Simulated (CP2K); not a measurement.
# Thiophene: bond lengths and angles

Thiophene (C₄H₄S), its geometry optimised with PBE in CP2K. Hydrogen atoms carry no label.

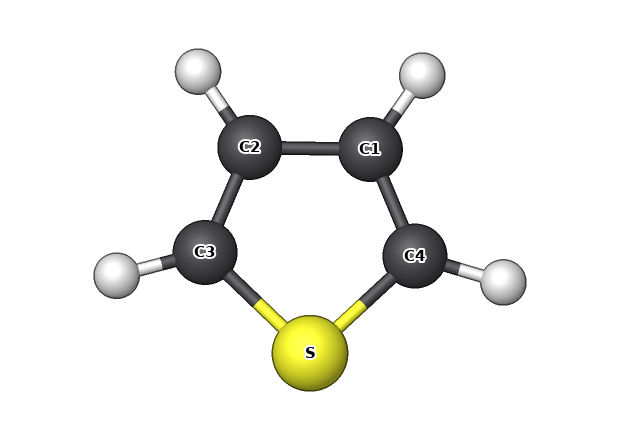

All atoms other than hydrogen lie in one plane, to within 0.01 Å. Among the bonds without hydrogen the shortest is a C–C bond with 1.377 Å, the longest a C–S bond with 1.718 Å.

| bond | length (Å) |
| --- | --- |
| C1–C2 | 1.424 |
| C1–C4 | 1.377 |
| C2–C3 | 1.378 |
| C3–S | 1.718 |
| S–C4 | 1.718 |

| angle | degrees |
| --- | --- |
| C2–C1–C4 | 112.5 |
| C1–C2–C3 | 112.5 |
| C2–C3–S | 111.4 |
| C3–S–C4 | 92.3 |
| C1–C4–S | 111.4 |

Measured cost: 90 s on 2 threads of Arm Neoverse V1, shared host (CP2K, relaxation, PBE, C4H4S, 9 atoms, basis TZV2P-MOLOPT).
